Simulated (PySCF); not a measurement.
**C₃H₁₄Si₃: a tour of settings**

Aim: see how C₃H₁₄Si₃ (`CCC([SiH3])([SiH3])[SiH3]`) answers to the choice of functional, basis, grid and SCF options.

Programs: PySCF 2.14.0, with density-fitted response routines of our own. Each step states its level of theory. These are calculated values for one molecule in the gas phase, unless marked as measured. Atoms are numbered from 0 throughout.

## 1. The molecule as given

20 atoms, charge 0, multiplicity 1; geometry from: GFN2-xTB.

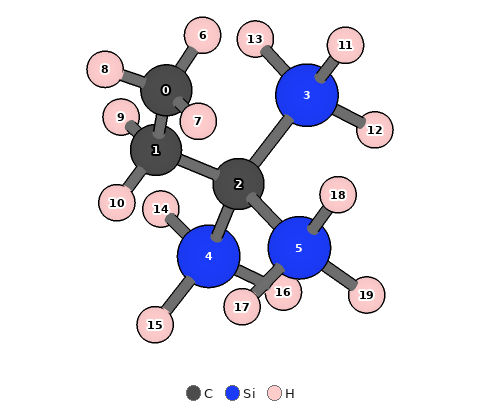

The starting geometry (carbon dark grey, silicon blue, hydrogen pink), atoms numbered.

## 2. NMR shieldings: PBE0/pcSseg-1

What the job is given:

```
{"job": {"kind": "nmr", "xc": "PBE0", "basis": "pcSseg-1"}, "charge": 0, "multiplicity": 1}
C     -2.170929    -0.053225    -0.521548
C     -0.800659    -0.673636    -0.763819
C      0.350620    -0.044014     0.038064
Si     0.578791     1.798054    -0.409376
Si     1.943097    -0.989377    -0.441394
Si     0.070609    -0.235232     1.917009
H     -2.169505     1.000842    -0.789040
H     -2.457135    -0.146175     0.523470
H     -2.922268    -0.558061    -1.127114
H     -0.576089    -0.599753    -1.833469
H     -0.861822    -1.741294    -0.526569
H     -0.486861     2.643251     0.140282
H      1.851528     2.287380     0.123631
H      0.576192     1.947086    -1.869233
H      2.174057    -0.872020    -1.885272
H      1.789936    -2.413088    -0.122960
H      3.103714    -0.460354     0.274116
H     -0.315626    -1.619785     2.211839
H     -0.984419     0.652450     2.417792
H      1.301620     0.087629     2.640556
```

Method: GIAO PBE0/pcSseg-1 NMR shielding, non-relativistic, gas phase.

Started as:

```
OMP_NUM_THREADS=1 python probes_run.py task.json out
```

The driver reads the jobs from task.json and runs them one after another.

Standard output:

```text
coarse grid: 16816 points
cycle   1  E = -990.5628142361  dE =  7.958e-02  |g| = 3.737e-01  |ddm| = 3.835e+00
cycle   2  E = -990.5394650588  dE =  2.335e-02  |g| = 4.695e-01  |ddm| = 7.832e-01
cycle   3  E = -990.5976456955  dE = -5.818e-02  |g| = 6.689e-02  |ddm| = 5.386e-01
cycle   4  E = -990.5987112873  dE = -1.066e-03  |g| = 2.386e-02  |ddm| = 9.802e-02
cycle   5  E = -990.5988497231  dE = -1.384e-04  |g| = 5.704e-03  |ddm| = 2.619e-02
cycle   6  E = -990.5988570154  dE = -7.292e-06  |g| = 1.040e-03  |ddm| = 6.492e-03
final grid: 144616 points
cycle   7  E = -990.6337246933  dE = -2.687e-05  |g| = 7.159e-03  |ddm| = 2.623e-02
cycle   8  E = -990.6337136178  dE =  1.108e-05  |g| = 9.537e-03  |ddm| = 1.600e-02
cycle   9  E = -990.6337376954  dE = -2.408e-05  |g| = 9.257e-04  |ddm| = 1.002e-02
cycle  10  E = -990.6337378951  dE = -1.997e-07  |g| = 2.619e-04  |ddm| = 1.152e-03
cycle  11  E = -990.6337379118  dE = -1.668e-08  |g| = 4.089e-05  |ddm| = 2.651e-04
cycle  12  E = -990.6337379122  dE = -4.288e-10  |g| = 1.403e-05  |ddm| = 7.813e-05
converged SCF energy = -990.6337379122

GIAO shielding tensors (ppm)
atom      isotropic    diamagn.    paramagn.     s11        s22        s33       span
  0 C      170.126     248.337     -78.211    162.014    164.577    183.787     21.774
  1 C      156.067     248.893     -92.826    147.193    148.481    172.527     25.334
  2 C      192.155     258.729     -66.574    179.747    181.028    215.689     35.942
  3 Si     414.518     881.435    -466.917    364.022    398.977    480.555    116.533
  4 Si     407.086     881.218    -474.132    368.985    369.687    482.586    113.600
  5 Si     414.518     881.435    -466.917    364.049    398.991    480.514    116.465
  6 H       30.540      31.154      -0.614     25.376     30.517     35.725     10.349
  7 H       30.539      31.153      -0.613     25.378     30.513     35.727     10.349
  8 H       30.427      28.992       1.435     25.616     27.191     38.475     12.860
  9 H       29.981      33.055      -3.074     24.535     29.540     35.866     11.331
 10 H       29.981      33.055      -3.074     24.538     29.537     35.867     11.329
 11 H       27.489      30.439      -2.950     23.822     25.845     32.799      8.976
 12 H       27.799      30.423      -2.624     24.275     25.728     33.394      9.119
 13 H       27.849      30.484      -2.635     24.545     25.407     33.596      9.051
 14 H       27.827      30.111      -2.284     24.190     25.888     33.405      9.215
 15 H       27.828      30.111      -2.283     24.189     25.886     33.407      9.218
 16 H       27.716      30.276      -2.560     24.113     25.440     33.596      9.483
 17 H       27.850      30.484      -2.635     24.545     25.407     33.598      9.053
 18 H       27.490      30.441      -2.951     23.824     25.849     32.799      8.975
 19 H       27.800      30.424      -2.623     24.275     25.730     33.396      9.121
```

Run time: 47 s. Hardware: 1 thread of Arm Neoverse N1, shared host; peak memory 0.88 GiB.

The references, computed at this level on geometries of the same kind, shield at (ppm): 1H TMS 31.72, 13C TMS 186.9, 29Si TMS 349.2. Their shielding less the atom's gives the shift. The references are single molecules in the gas phase. Atoms listed in one row are averaged.

```
                             atoms                                  environment  σ (ppm)  δ (ppm)  δ scaled to CDCl3
                                C1                                      sp3 CH2    156.1     30.9               28.2
                                C0                                methyl carbon    170.1     16.8               14.5
                                C2  fully substituted sp3 carbon bonded to 3 Si    192.2     -5.2               -7.0
H11, H12, H13, H14, H15 and 4 more            hydrogen on a silicon bonded to C    27.74     3.98                  –
                           H9, H10                       hydrogen on an sp3 CH2    29.98     1.74               1.74
                        H6, H7, H8                  hydrogen on a methyl carbon    30.50     1.21               1.25
                     Si3, Si4, Si5                     silicon bonded to C, 3 H    412.0    -62.9                  –
```

The scaled column applies a straight-line fit of computed shieldings to shifts measured in CDCl3 (root-mean-square error 0.16 ppm for H, 1.9 ppm for C).

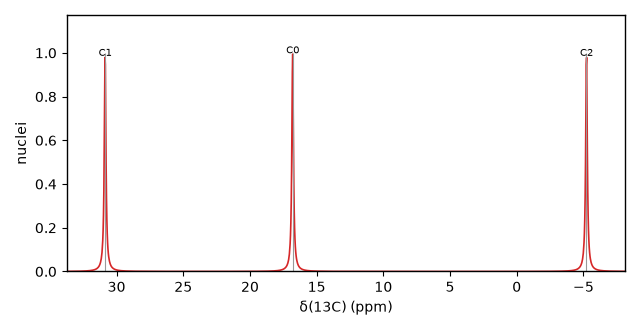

13C lines at the computed shifts, without couplings. Lines are broadened to a width of 0.14 ppm (Lorentzian).

The run also stored atomic charges by several schemes (e):

```csv
atoms,Mulliken,IAO,Hirshfeld,ESP fit
C0,-0.26,-0.41,-0.11,-0.31
C1,-0.21,-0.24,-0.07,0.16
C2,-1.11,-0.74,-0.22,-0.25
"Si3, Si4, Si5",0.48,0.57,0.29,0.29
```

ESP fit charges:

C0 -0.31; C1 0.16; C2 -0.25; Si3 0.31; Si4 0.24; Si5 0.31; H6 0.08; H7 0.09; H8 0.09; H9 0.00; H10 0.00; H11 -0.09; H12 -0.09; H13 -0.08; H14 -0.07; H15 -0.08; H16 -0.06; H17 -0.08; H18 -0.09; H19 -0.09

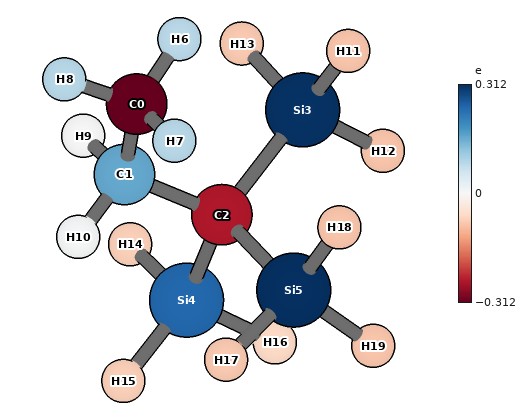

ESP fit charges, as colours on the atoms.

Mayer bond orders: C0–C1 1.06, C1–C2 0.96, C2–Si3 0.86, C2–Si4 0.87, C2–Si5 0.86.

## 3. TDDFT and polarisability: PBE0/def2-SVPD

Same as in step 2 but for these lines:

```diff
@@ -1,2 +1,2 @@
-{"job": {"kind": "nmr", "xc": "PBE0", "basis": "pcSseg-1"}, "charge": 0, "multiplicity": 1}
+{"job": {"kind": "uv", "xc": "PBE0", "basis": "def2-SVPD", "nstates": 6, "ntriplets": 2}, "charge": 0, "multiplicity": 1}
 C     -2.170929    -0.053225    -0.521548
```

With the program's defaults for keys left out, this is: TDDFT PBE0/def2-SVPD, vertical, gas phase, core orbitals frozen in the response.

Standard output:

```text
coarse grid: 16816 points
cycle   1  E = -990.1734982261  dE =  4.576e-02  |g| = 3.562e-01  |ddm| = 6.281e+00
cycle   2  E = -990.1506920338  dE =  2.281e-02  |g| = 4.517e-01  |ddm| = 1.637e+00
cycle   3  E = -990.2065299054  dE = -5.584e-02  |g| = 6.605e-02  |ddm| = 8.956e-01
cycle   4  E = -990.2076307528  dE = -1.101e-03  |g| = 2.645e-02  |ddm| = 1.945e-01
cycle   5  E = -990.2078117608  dE = -1.810e-04  |g| = 4.862e-03  |ddm| = 5.527e-02
cycle   6  E = -990.2078178759  dE = -6.115e-06  |g| = 1.184e-03  |ddm| = 1.612e-02
final grid: 144616 points
cycle   7  E = -990.3333010212  dE = -3.247e-05  |g| = 6.965e-03  |ddm| = 1.809e-01
cycle   8  E = -990.3332892431  dE =  1.178e-05  |g| = 9.519e-03  |ddm| = 2.746e-02
cycle   9  E = -990.3333139486  dE = -2.471e-05  |g| = 8.992e-04  |ddm| = 1.621e-02
cycle  10  E = -990.3333141644  dE = -2.158e-07  |g| = 2.047e-04  |ddm| = 2.138e-03
cycle  11  E = -990.3333141748  dE = -1.042e-08  |g| = 5.146e-05  |ddm| = 7.110e-04
cycle  12  E = -990.3333141756  dE = -8.513e-10  |g| = 1.399e-05  |ddm| = 2.323e-04
converged SCF energy = -990.3333141756

Static polarisability (au): isotropic 117.490, principal 112.823 117.784 121.864

Singlet excitations
state   eV       nm        f      main configurations
  1   7.1982    172.2   0.03310   H->L 0.98
  2   7.2292    171.5   0.02600   H-1->L 0.98
  3   7.4842    165.7   0.00656   H->L+1 0.78, H->L+2 0.18
  4   7.5415    164.4   0.00002   H-1->L+1 0.71, H-1->L+2 0.15, H->L+3 0.10
  5   7.6807    161.4   0.00912   H-1->L+3 0.86
  6   7.6990    161.0   0.00897   H->L+3 0.81, H-1->L+1 0.11

Triplet excitations (Tamm-Dancoff, eV): 6.8109 6.8324
```

Run time: 71 s. Hardware: 1 thread of Arm Neoverse N1, shared host; peak memory 0.97 GiB.

Frontier orbitals and where they lie:

```
orbital     eV                         atoms
 HOMO−3  -9.37  Si3 18 %, Si5 18 %, H11 13 %
 HOMO−2  -9.26     C2 21 %, C1 17 %, Si3 8 %
 HOMO−1  -8.25   C2 32 %, Si5 14 %, Si3 13 %
   HOMO  -8.21     C2 31 %, Si4 16 %, C1 8 %
   LUMO   0.15  Si4 16 %, Si5 13 %, Si3 13 %
 LUMO+1   0.51   Si3 17 %, Si5 17 %, Si4 9 %
 LUMO+2   0.57   Si5 21 %, Si3 20 %, H17 9 %
```

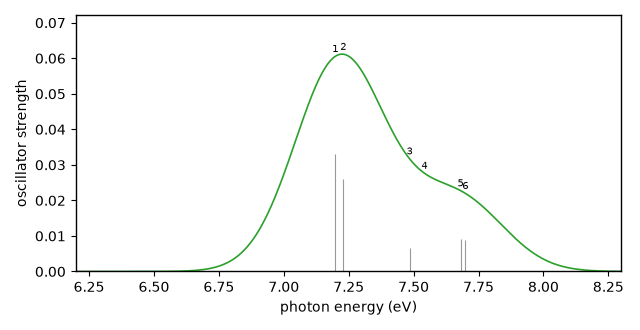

Absorption spectrum from the 6 singlet states computed; above the last one it falls off for lack of states. Lines are broadened to a width of 0.40 eV (Gaussian).

Further results of this job:

```csv
property,computed
dipole moment (D),0.93
polarisability (Å³),17.41
HOMO–LUMO gap (eV),8.37
−ε(HOMO) (eV),8.21
```

(Continued in part 2 of 3.)
